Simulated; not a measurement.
Run report: WS$_{2}$, single-point calculation (part 1 of 2)

WS$_{2}$ (slab, 3 atoms in the cell), computed with DFT, r2SCAN, plane waves, PAW, no spin polarisation.

Some settings of this run were made unusual or wrong on purpose. The geometry comes from this level: r2SCAN.

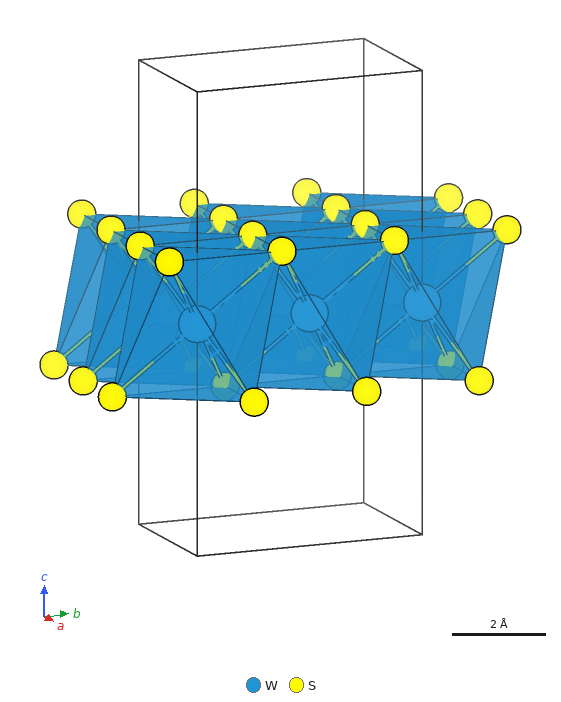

**Figure 1.** The input geometry (polyhedral view of the 2 × 2 repeat of the cell, with the vacuum cut short, seen slightly off an axis; polyhedra are completed across the faces of the cell).

### The input
```yaml
crystal:
  lattice:
    - [3.2318837432, 0.0, 0.0]
    - [-1.6159418716, 2.7988934237, 0.0]
    - [0.0, 0.0, 30.3448279144]
  atoms:
    - { symbol: W, position: [0.0, 0.0, 0.2965909059] }
    - { symbol: S, position: [0.3333333333, 0.6666666667, 0.3474124333] }
    - { symbol: S, position: [0.6666666667, 0.3333333333, 0.2457693785] }
  periodic: [true, true, false]
kpoints:
  mp_grid: { grid: [1, 1, 1] }
hamiltonian:
  xc: r2scan
scf:
  occupations: { method: fermi_dirac, width: 0.02 }
output:
  optics:
    e_range: [0, 10]
    de: 0.05
    sigma: 0.4
    scissors: 0
    scheme: fermi_dirac
    drude_damping: 0.2
    bands: auto
  write_density: true
  write_potential: true
  elf: true
  volumetric_format: npy
```

Launched with:
```bash
dft run input.yaml --threads 4 --pin off --max-ram 5529MiB --backend cpu --events-out ev --progress --plain --runs-dir out
```

### Output
```
Engine: dft, aarch64-unknown-linux-gnu
Pseudopotentials: kind: paw
Pseudopotential: W, paw, valence charge 14, recommended cutoff 500 eV (meta_gga), W.paw
Pseudopotential: S, paw, valence charge 6, recommended cutoff 500 eV (meta_gga), S.paw
Functional definition: r2SCAN
  parameter k0 = 0.174
  parameter k1 = 0.065
  parameter a1 = 4.9479
  exchange = r2scan_x(k0 = k0, k1 = k1, a1 = a1)
  correlation = r2scan_c
Crystal: 3 atoms, lattice volume = 274.490 Å³
Basis set: ecut = 500 eV, 6933 PW (Γ), exchange–correlation on 96×96×900 points (64 copies of the dense FFT grid, shifted against one another)
Bands: 17, of which v1, the nominal top of the filled ones, is band 13 counted from 1 (12 counted from 0)
Symmetry: 12 space group operations
Space group: P-3m1 (ITA 164), of the structure as read, at distance tolerance 6.5e-5 Å
k-points: 1
Non-local potential: W, projectors of the file, l = 0: 3, l = 1: 2, l = 2: 2, l = 3: 1
Non-local potential: S, projectors of the file, l = 0: 2, l = 1: 2, l = 2: 2
PAW form: soft (Blöchl's): semilocal exchange-correlation on the pseudo side does not see the compensation charge
PAW frozen core: W, regenerated for the run's functional (the file was generated under x = pbe(κ = 0.804, μ = 0.2195149727645171), c = pbe(β = 0.06672455060314922))
PAW frozen core: S, regenerated for the run's functional (the file was generated under x = pbe(κ = 0.804, μ = 0.2195149727645171), c = pbe(β = 0.06672455060314922))
PAW one-centre angular grid: W, 590 points (default); XC on 160 Gauss nodes
PAW one-centre angular grid: S, 302 points (default); XC on 160 Gauss nodes
Initial density: superposition of atomic densities (neutral atoms: chi_scale 0, normalization atom), corrected by the library's trained network
Initial wavefunctions: pseudopotential atomic-orbital guess
Functional: x = r2scan, c = r2scan; τ floored in thin density (d = 2e-4 eV/Å³)
SCF iter   1: F=—  HF=-12199.828680 eV  |F-HF|=—  |Δ(HF+E_count)|=         —  Δρ=5.73e-2  dr2=2.42e1  dr2_τ=9.44e-1  ethr=1.77e-3  ⟨swp⟩=14.0  Hψ=181  notcnv=0
preconditioner: auto → LDOS  [insulator: Δε(μ)=0.177 eV  Ē_g=7.574 eV  σ=0.020 eV  W_gap=0.56  n_scr=16 (ndim 8)  ℏωp=9.5 eV  f_vac=0.770  D(μ)=59.32/eV (n_scr^D=1170)  ε∞_Penn≈2.6  β→1.0]
SCF iter   2: F=—  HF=-12202.484842 eV  |F-HF|=—  |Δ(HF+E_count)|=    2.66e0  Δρ=8.41e-2  dr2=2.73e1  dr2_τ=8.50e1  ethr=1.77e-3  ⟨swp⟩=5.0  Hψ=61  notcnv=0
preconditioner: auto → none  [insulator: Δε(μ)=0.673 eV  Ē_g=8.015 eV  σ=0.020 eV  W_gap=1.00  n_scr=16 (ndim 8)  ℏωp=9.5 eV  f_vac=0.754  D(μ)=0.00/eV (n_scr^D=0)  ε∞_Penn≈2.4  β→0.5]
SCF iter   3: F=—  HF=-12201.688468 eV  |F-HF|=—  |Δ(HF+E_count)|=   7.96e-1  Δρ=6.15e-2  dr2=1.65e1  dr2_τ=4.40e-1  ethr=1.77e-3  ⟨swp⟩=5.0  Hψ=57  notcnv=0
SCF iter   4: F=—  HF=-12200.322465 eV  |F-HF|=—  |Δ(HF+E_count)|=    1.37e0  Δρ=3.51e-2  dr2=5.02e0  dr2_τ=1.97e-1  ethr=1.77e-3  ⟨swp⟩=5.0  Hψ=53  notcnv=0
SCF iter   5: F=—  HF=-12203.811303 eV  |F-HF|=—  |Δ(HF+E_count)|=    3.49e0  Δρ=9.88e-2  dr2=6.43e1  dr2_τ=3.03e0  ethr=1.77e-3  ⟨swp⟩=7.0  Hψ=76  notcnv=0  recentre
SCF iter   6: F=—  HF=-12200.438046 eV  |F-HF|=—  |Δ(HF+E_count)|=    3.37e0  Δρ=2.63e-2  dr2=3.34e0  dr2_τ=1.74e-1  ethr=1.77e-3  ⟨swp⟩=6.0  Hψ=66  notcnv=0
SCF iter   7: F=—  HF=-12200.255807 eV  |F-HF|=—  |Δ(HF+E_count)|=   1.82e-1  Δρ=1.77e-2  dr2=1.69e0  dr2_τ=8.94e-2  ethr=1.77e-3  ⟨swp⟩=4.0  Hψ=41  notcnv=0
SCF iter   8: F=—  HF=-12200.059480 eV  |F-HF|=—  |Δ(HF+E_count)|=   1.96e-1  Δρ=1.30e-2  dr2=6.77e-1  dr2_τ=3.74e-2  ethr=1.77e-3  ⟨swp⟩=2.0  Hψ=22  notcnv=0
SCF iter   9: F=—  HF=-12199.923481 eV  |F-HF|=—  |Δ(HF+E_count)|=   1.36e-1  Δρ=5.40e-3  dr2=1.84e-1  dr2_τ=1.04e-2  ethr=1.77e-3  ⟨swp⟩=4.0  Hψ=52  notcnv=0
SCF iter  10: F=—  HF=-12199.956759 eV  |F-HF|=—  |Δ(HF+E_count)|=   3.33e-2  Δρ=2.28e-2  dr2=2.96e0  dr2_τ=1.19e-1  ethr=7.08e-4  ⟨swp⟩=2.0  Hψ=19  notcnv=0  recentre
SCF iter  11: F=—  HF=-12199.963833 eV  |F-HF|=—  |Δ(HF+E_count)|=   7.07e-3  Δρ=8.32e-3  dr2=3.78e-1  dr2_τ=1.62e-2  ethr=7.08e-4  ⟨swp⟩=3.0  Hψ=23  notcnv=0
SCF iter  12: F=—  HF=-12199.966583 eV  |F-HF|=—  |Δ(HF+E_count)|=   2.75e-3  Δρ=7.99e-3  dr2=3.71e-1  dr2_τ=7.20e-3  ethr=7.08e-4  ⟨swp⟩=1.0  Hψ=25  notcnv=0
SCF iter  13: F=—  HF=-12199.941564 eV  |F-HF|=—  |Δ(HF+E_count)|=   2.50e-2  Δρ=6.25e-3  dr2=2.28e-1  dr2_τ=6.48e-3  ethr=7.08e-4  ⟨swp⟩=2.0  Hψ=18  notcnv=0
SCF iter  14: F=—  HF=-12199.929313 eV  |F-HF|=—  |Δ(HF+E_count)|=   1.23e-2  Δρ=3.89e-3  dr2=8.58e-2  dr2_τ=2.88e-3  ethr=7.08e-4  ⟨swp⟩=2.0  Hψ=20  notcnv=0
SCF iter  15: F=—  HF=-12199.937969 eV  |F-HF|=—  |Δ(HF+E_count)|=   8.66e-3  Δρ=1.20e-2  dr2=8.52e-1  dr2_τ=3.92e-2  ethr=3.30e-4  ⟨swp⟩=2.0  Hψ=30  notcnv=0  recentre
SCF iter  16: F=—  HF=-12199.926663 eV  |F-HF|=—  |Δ(HF+E_count)|=   1.13e-2  Δρ=1.56e-3  dr2=1.29e-2  dr2_τ=4.22e-4  ethr=3.30e-4  ⟨swp⟩=2.0  Hψ=24  notcnv=0
SCF iter  17: F=—  HF=-12199.926228 eV  |F-HF|=—  |Δ(HF+E_count)|=   4.35e-4  Δρ=4.70e-4  dr2=1.34e-3  dr2_τ=7.75e-5  ethr=4.98e-5  ⟨swp⟩=2.0  Hψ=21  notcnv=0
SCF iter  18: F=—  HF=-12199.926188 eV  |F-HF|=—  |Δ(HF+E_count)|=   3.97e-5  Δρ=1.57e-4  dr2=1.01e-4  dr2_τ=1.02e-5  ethr=5.16e-6  ⟨swp⟩=2.0  Hψ=28  notcnv=0
SCF iter  19: F=—  HF=-12199.926195 eV  |F-HF|=—  |Δ(HF+E_count)|=   6.89e-6  Δρ=1.19e-4  dr2=8.02e-5  dr2_τ=6.09e-6  ethr=3.89e-7  ⟨swp⟩=2.0  Hψ=28  notcnv=0
SCF iter  20: F=—  HF=-12199.926196 eV  |F-HF|=—  |Δ(HF+E_count)|=   1.36e-6  Δρ=1.18e-5  dr2=2.56e-7  dr2_τ=1.15e-6  ethr=3.09e-7  ⟨swp⟩=2.0  Hψ=18  notcnv=0
SCF iter  21: F=—  HF=-12199.926182 eV  |F-HF|=—  |Δ(HF+E_count)|=   1.48e-5  Δρ=1.33e-5  dr2=6.19e-7  dr2_τ=1.32e-8  ethr=9.85e-10  ⟨swp⟩=5.0  Hψ=62  notcnv=0
SCF iter  22: F=—  HF=-12199.926182 eV  |F-HF|=—  |Δ(HF+E_count)|=   3.36e-9  Δρ=9.39e-6  dr2=3.12e-7  dr2_τ=4.14e-9  ethr=9.85e-10  ⟨swp⟩=2.0  Hψ=18  notcnv=0
SCF iter  23: F=—  HF=-12199.926182 eV  |F-HF|=—  |Δ(HF+E_count)|=   2.05e-8  Δρ=2.24e-6  dr2=1.20e-8  dr2_τ=3.01e-9  ethr=9.85e-10  ⟨swp⟩=1.0  Hψ=17  notcnv=0
SCF iter  24: F=—  HF=-12199.926182 eV  |F-HF|=—  |Δ(HF+E_count)|=   3.51e-9  Δρ=4.08e-7  dr2=2.94e-10  dr2_τ=3.52e-10  ethr=4.62e-11  ⟨swp⟩=3.0  Hψ=39  notcnv=0
SCF iter  25: F=—  HF=-12199.926182 eV  |F-HF|=—  |Δ(HF+E_count)|=  5.28e-10  Δρ=2.75e-7  dr2=4.34e-10  dr2_τ=1.43e-11  ethr=1.13e-12  ⟨swp⟩=4.0  Hψ=43  notcnv=0
SCF iter  26: F=—  HF=-12199.926182 eV  |F-HF|=—  |Δ(HF+E_count)|=  3.64e-12  Δρ=2.29e-7  dr2=4.71e-10  dr2_τ=2.26e-11  ethr=1.13e-12  ⟨swp⟩=3.0  Hψ=32  notcnv=0
SCF iter  27: F=—  HF=-12199.926182 eV  |F-HF|=—  |Δ(HF+E_count)|=  7.28e-12  Δρ=9.98e-8  dr2=1.02e-10  dr2_τ=6.55e-13  ethr=1.13e-12  ⟨swp⟩=1.0  Hψ=17  notcnv=0
SCF iter  28: F=—  HF=-12199.926182 eV  |F-HF|=—  |Δ(HF+E_count)|=  1.46e-11  Δρ=1.55e-7  dr2=1.31e-10  dr2_τ=4.38e-12  ethr=1.00e-12  ⟨swp⟩=3.0  Hψ=25  notcnv=0
SCF iter  29: F=-12199.926182 eV  HF=-12199.926182 eV  |F-HF|=5.82e-11  |Δ(HF+E_count)|=  2.36e-11  Δρ=3.21e-8  dr2=4.57e-12  dr2_τ=3.08e-14  ethr=1.00e-12  ⟨swp⟩=4.0  Hψ=76  notcnv=0
SCF 1 converged in 29 iterations: F = -12199.926182 eV  dr2 = 4.57e-12
  greatest PAW one-centre occupation: 0.999 electrons in one spin orbital (limit 2), on the W atom at site 0 (counted from 0), in its partial waves of l = 0
```

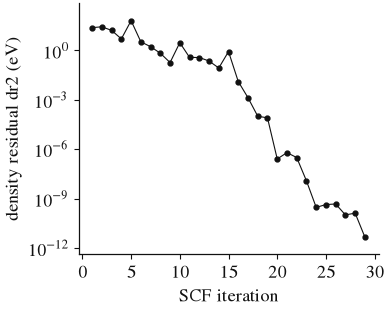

**Figure 2.** Convergence of the self-consistent field: density residual dr2 against the SCF iteration. The residual falls unevenly and jumps up by a factor of two or more 4 times on the way down.

```
NSCF: frozen V_eff on 1 k-points
Optics k sum: 0 of 1 k-points
Optics k sum: 1 of 1 k-points
Optics k sum: 0 of 1 k-points
Optics k sum: 1 of 1 k-points
Optics k sum: 0 of 1 k-points
Optics k sum: 1 of 1 k-points
Optics k sum: 0 of 1 k-points
Optics k sum: 1 of 1 k-points
Optics k sum: 0 of 1 k-points
Optics k sum: 1 of 1 k-points
NSCF: frozen V_eff on 1 k-points
Optics k sum: 0 of 1 k-points
Optics k sum: 1 of 1 k-points
Optics k sum: 0 of 1 k-points
Optics k sum: 1 of 1 k-points
Optics k sum: 0 of 1 k-points
Optics k sum: 1 of 1 k-points
Optics k sum: 0 of 1 k-points
Optics k sum: 1 of 1 k-points
Optics k sum: 0 of 1 k-points
Optics k sum: 1 of 1 k-points
```

Timing: the run behind this (3 atoms in its input) needed 25 s of wall time on 4 threads of Arm Neoverse V2, with a peak memory of 1 GiB. The host was shared with other jobs. The program was a development build.
